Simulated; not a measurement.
CH$_{5}$NSi$_{2}$: several calculations on one system

Part 1: Relaxation

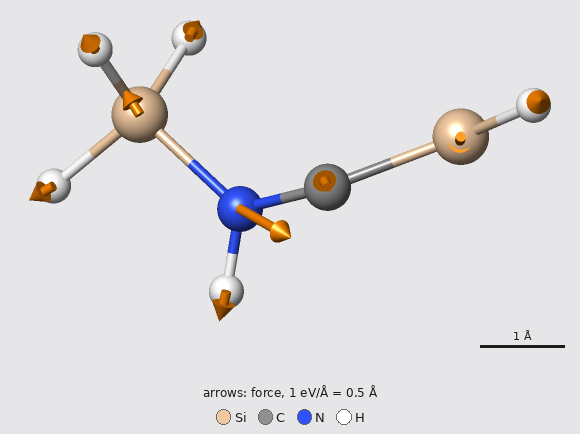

Starting geometry of CH₅NSi₂ with the computed forces as orange arrows. A ball-and-stick model, seen at a tilt.

The run was meant to prepare an end point of a later path (torsion) calculation, from a guessed geometry; whether the relaxed structure still is that end point isn't judged here.

Theory: RKS revPBE/def2-SVP.

The input:
```yaml
crystal:
  periodic: [false, false, false]
  atoms:
    - { symbol: Si, position_ang: [0.34864, 2.44133, -0.84114] }
    - { symbol: C, position_ang: [0.33291, 0.74167, -0.97196] }
    - { symbol: "N", position_ang: [-0.36406, -0.34851, -0.57473] }
    - { symbol: Si, position_ang: [-0.21509, -1.18581, 0.9381] }
    - { symbol: H, position_ang: [1.37293, 3.39972, -1.21955] }
    - { symbol: H, position_ang: [-0.90711, -0.78949, -1.30952] }
    - { symbol: H, position_ang: [1.19279, -1.45436, 1.24489] }
    - { symbol: H, position_ang: [-0.96065, -2.4268, 0.72073] }
    - { symbol: H, position_ang: [-0.80036, -0.37774, 2.01318] }
basis:
  gaussian: { orbitals: def2-SVP }
hamiltonian:
  xc: revpbe
relax:
  f_tol: 0.015
  max_steps: 40
```

Command:
```bash
dft run input.yaml --threads 1 --pin off --max-ram 2048MiB --backend cpu --events-out ev --progress --plain --runs-dir out
```

What follows when this structure is relaxed?

It isn't relaxed: the largest force vector, on N3, is 2.13 eV/Å. The final displacements have little in common with the starting forces (cosine between the two patterns 0.18). Over 15 accepted moves (18 points after the start) the energy falls by 16.4 kcal/mol. The largest force component goes from 1.6 to 0.011 eV/Å. The line search rejected the trial steps at points 7, 9, 16 of the run, counted from 0. The largest move after the best rigid fit is that of H5, 0.95 Å. Largest moves by element: H 0.95 Å, C 0.53 Å, Si 0.35 Å, N 0.15 Å. Near-neighbour distances that change, for instance: Si1–H5 1.453 → 1.543 Å, N3–Si4 1.735 → 1.821 Å, C2–N3 1.354 → 1.312 Å, Si4–H8 1.464 → 1.505 Å. Bond angles that change, for instance: C2–Si1–H5 130.1° → 88.2°, Si1–C2–N3 141.7° → 170.3°, C2–N3–Si4 126.9° → 121.2°. Cost: 21 s on 1 thread of AMD EPYC 9R45 96-Core Processor (Zen 5), with other jobs on the host, peak memory 0.14 GiB.

Part 2: Relaxation

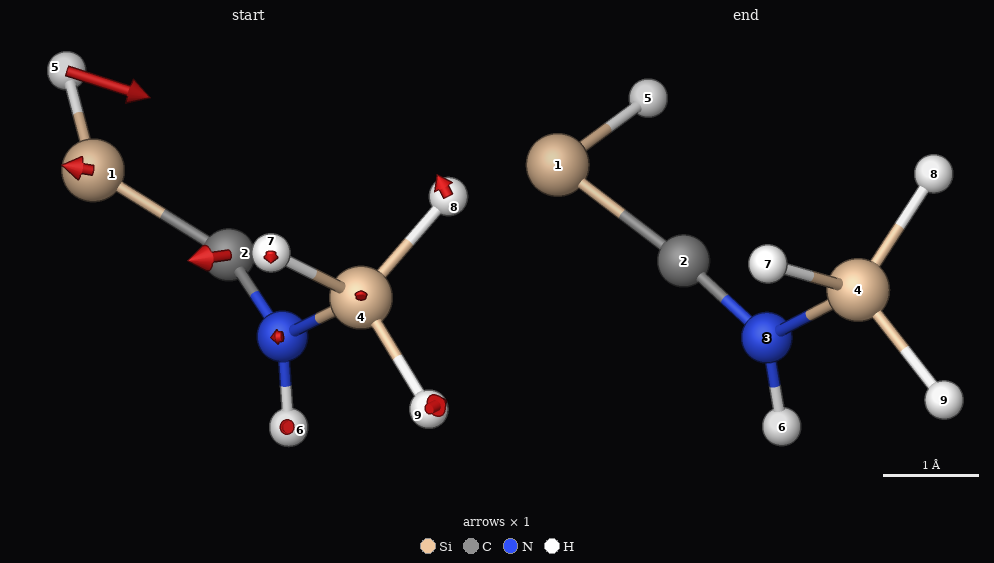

The structure of CH5NSi2 before (left) and after (right) a relaxation, at one scale. The red arrows give the displacements, at their true length.

Style: ball-and-stick. Shown from a free direction.

The run was meant to prepare an end point of a later path (torsion) calculation, from a guessed geometry; whether the relaxed structure still is that end point isn't judged here.

These are results of an electronic-structure code, RKS revPBE/def2-SVP, not measurements. (no spin polarisation; force threshold 0.015 eV/Å; at most 40 steps)

### Describe what moved and what it gained.

After 16 accepted moves (17 points after the start) the energy has fallen by 17.3 kcal/mol. The largest force component goes from 1.8 to 0.01 eV/Å. The line search rejected the trial step at point 7 of the run, counted from 0. The atom that moves furthest after the best rigid fit is H5 (0.94 Å). Largest moves by element: H 0.94 Å, C 0.53 Å, Si 0.35 Å, N 0.14 Å. Near-neighbour distances that change, for instance: Si1–H5 1.453 → 1.542 Å, N3–Si4 1.735 → 1.821 Å, C2–N3 1.354 → 1.312 Å, Si4–H8 1.464 → 1.498 Å. Bond angles that change, for instance: C2–Si1–H5 130.1° → 88.4°, Si1–C2–N3 141.7° → 170.1°, C2–N3–Si4 126.9° → 121.3°.

Part 3: Path

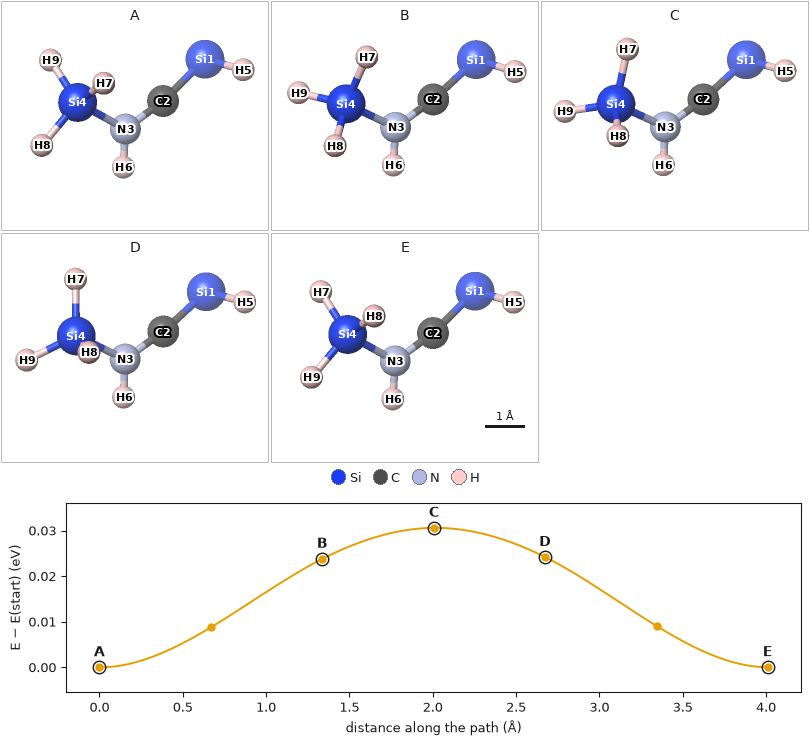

A search for the minimum-energy path of CH₅NSi₂ by the nudged elastic band. Images are numbered from 0 (start) to 6 (end). Frames A to E are images 0, 2, 3, 4, 6. Style: ball-and-stick. Shown from a free direction.

Computed with an electronic-structure code, RKS revPBE/def2-SVP. Set-up: 5 movable images; climbing image; force threshold 0.05 eV/Å; iteration limit 60; starting path by image-dependent pair potential.

Describe the mechanism and the energy profile.

The barrier is about 0.031 eV in both directions, with image 3 at the top; the ends have the same energy. The motion is a rotation about the N3–Si4 bond by about 120°. No bond forms or breaks between the ends. Bond angles that change up to the highest image, for instance: C2–N3–Si4 121.2° → 125.3°, Si4–N3–H6 119.6° → 117.1°. The band is converged. At the top, the vibrational analysis gives one imaginary mode (75i cm⁻¹), as a transition state must have.
